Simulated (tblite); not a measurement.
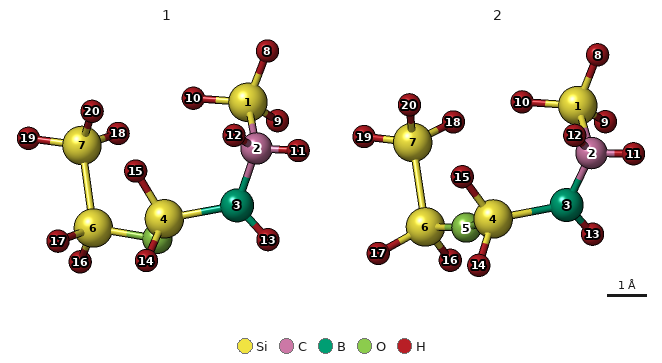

Two geometries of CH13BOSi4, drawn at one scale. One is the start of a relaxation, the other its converged end. The picture is a ball-and-stick view, seen at a tilt.

Method: GFN2-xTB geometry optimisation, gas phase (tblite 0.8.0). 

Question: Which one is relaxed?

Answer: Structure 2 is the relaxed one. The largest move after the best rigid fit is that of H16, 1.01 Å. Largest moves by element: H 1.01 Å, O 0.98 Å, Si 0.58 Å, C 0.18 Å, B 0.10 Å. Among the contacts that change: Si4–Si6 2.759 → 3.215 Å, O5–Si6 1.723 → 1.616 Å, Si4–O5 1.728 → 1.638 Å, C2–B3 1.611 → 1.545 Å. Bond angles that change, for instance: Si4–O5–Si6 106.2° → 162.3°, B3–Si4–H14 109.4° → 119.0°, B3–Si4–H15 108.0° → 117.2°. Among other motions, groups turn about Si6–Si7 by about 25°, C2–B3 by about 20°. After 117 geometry steps the energy has fallen by 0.979 eV. The run took 1.2 s on 1 thread of Arm Neoverse V1, with other jobs on the host.
